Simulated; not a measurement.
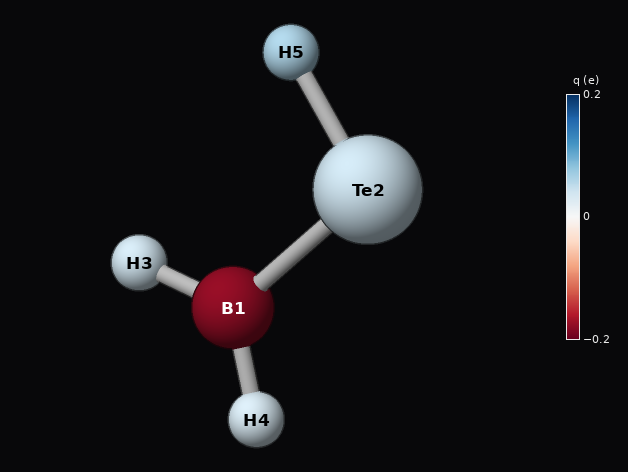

Atoms are coloured by their Mulliken charges. Computed geometry: PBE0-D4/def2-TZVP optimisation. No frequency run is at hand to confirm it as a minimum. Level of theory: RKS PBE0-D4/def2-TZVP, core potentials on Te.

List the Mulliken charges.

```json
{"atom": "B1", "value (e)": "−0.18"}
{"atom": "Te2", "value (e)": "0.04"}
{"atom": "H3", "value (e)": "0.04"}
{"atom": "H4", "value (e)": "0.03"}
{"atom": "H5", "value (e)": "0.06"}
```

Mulliken values depend strongly on the basis set and can even reverse the polarity of a bond.

The PBE0-D4/def2-TZVP relaxation behind this (5 atoms in its input) took 8 s of wall time on 2 threads of AMD EPYC 7R13. The host was shared with other jobs. The program was a development build.
